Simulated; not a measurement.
## Electronic structure of C6H14N4O2W in real space

```tsv
atom	x (Å)	y (Å)	z (Å)
W	1.0079	-0.0011	1.0141
O	0.7951	-0.4048	2.6884
O	2.6839	0.4012	0.8126
N	-1.3137	0.3848	0.6651
C	-2.6140	-0.1862	0.4728
C	-1.0446	1.6599	0.5935
N	0.2658	1.9400	0.7628
C	0.8341	3.2668	0.7390
H	-2.6178	-0.8738	-0.4030
H	-3.3976	0.5874	0.3016
H	-2.9154	-0.7913	1.3552
H	-1.7957	2.4625	0.3985
H	1.0860	3.6253	1.7613
H	0.1261	3.9931	0.2839
H	1.7705	3.2756	0.1458
N	0.7599	-1.9412	0.2683
C	0.7328	-3.2688	0.8348
C	0.5984	-1.6594	-1.0427
N	0.6727	-0.3842	-1.3099
C	0.4870	0.1887	-2.6102
H	1.7538	-3.6278	1.0915
H	0.2813	-3.9941	0.1235
H	0.1348	-3.2786	1.7681
H	0.4069	-2.4610	-1.7959
H	-0.3892	0.8758	-2.6177
H	0.3204	-0.5836	-3.3959
H	1.3706	0.7950	-2.9059
```

Geometry: PBE-D4/def2-SVP; core potentials replace the inner electrons of W; not at a stationary point (largest force 1.4 eV/Å).

All numbers below come from an electronic-structure code, RKS PBE0-D4/def2-TZVP.

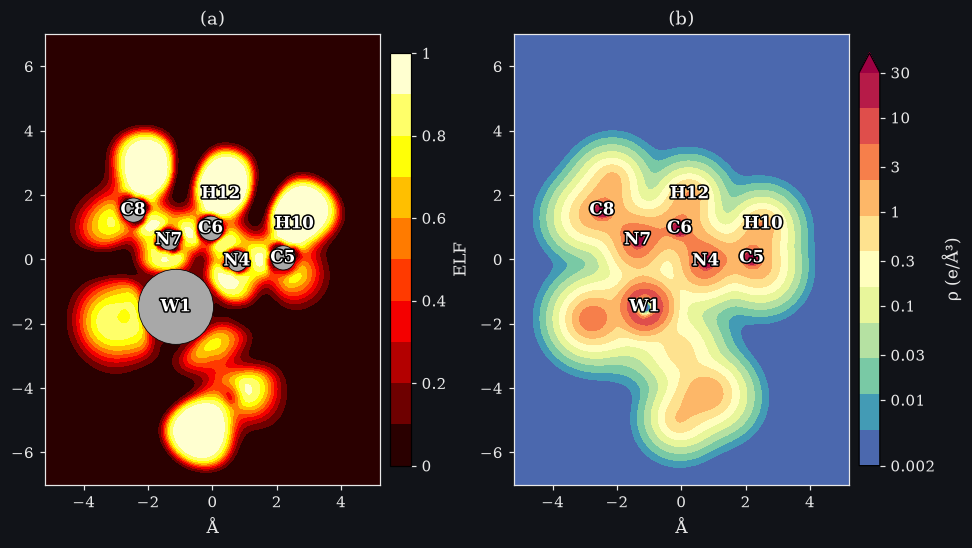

Figure 1. (a) ELF; (b) electron density on the plane of atoms C6, N7 and C8. Grey discs cover the atomic cores in the ELF map.

What does the map show?

- Atoms in the plane: W, N, C and H.
- C–N (1.31 Å): ρ at the midpoint is about 2.6 e/Å³; the ELF peaks at about 0.90 between the atoms, as expected for a covalent bond.
- W–N (2.09 Å): the density is about 0.79 e/Å³ at the midpoint; the ELF peaks at about 0.90 in the valence shell of N, 0.6 Å from its nucleus, and is about 0.30 at the midpoint.
- C–W (2.67 Å): the density is about 0.33 e/Å³ at the midpoint; the ELF is about 0.15 at the midpoint.
- C–H (1.11 Å): ρ at the midpoint is about 1.9 e/Å³; the ELF climbs to about 1 towards the hydrogen, as it does in any bond to H: a covalent bond by its length.
- C–N (1.35 Å): ρ at the midpoint is about 2.4 e/Å³; the ELF peaks at about 0.90 between the atoms: localised, covalent bonding.

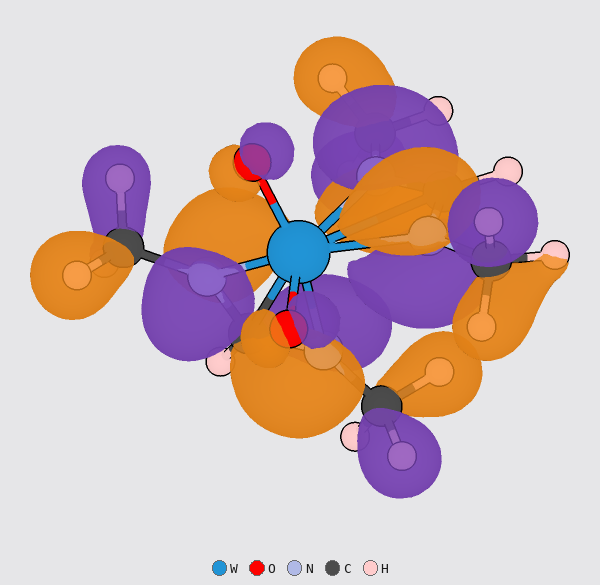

Figure 2. The HOMO at ±0.06 Å⁻³ᐟ² (orange and purple are the two phases), seen at a tilt.

Where does this orbital lie, and at what energy?

By Hirshfeld shares it lies mainly on N7 (about 15 %), N16 (about 15 %), N4 (about 15 %) and N19 (about 15 %). Its energy is −6.40 eV.

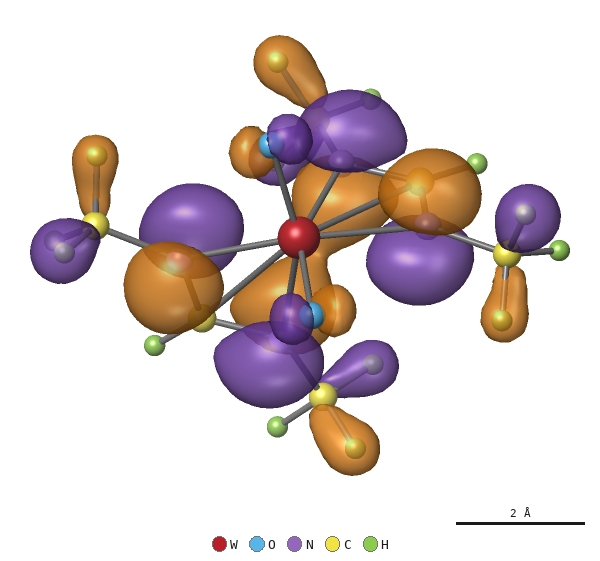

Figure 3. The HOMO−1 at ±0.1 Å⁻³ᐟ² (orange and purple are the two phases), seen across its widest extent.

Describe this orbital and give its energy.

By Hirshfeld shares it lies mainly on N7 (about 15 %), N16 (about 15 %), N4 (about 15 %) and N19 (about 15 %). Its energy is −6.59 eV.

The PBE0-D4/def2-TZVP single point behind this (27 atoms in its input) took 12 s (wall time) on one NVIDIA H100 GPU, with 2 threads of AMD EPYC 7R13. The command was `dft run in.yaml --threads 2 --pin off --events-out ev --progress --plain --max-ram 32768MiB --backend cuda --devices 0, --max-vram 18GiB`. The host and GPU were shared, so the time is rough. The program was a development build.
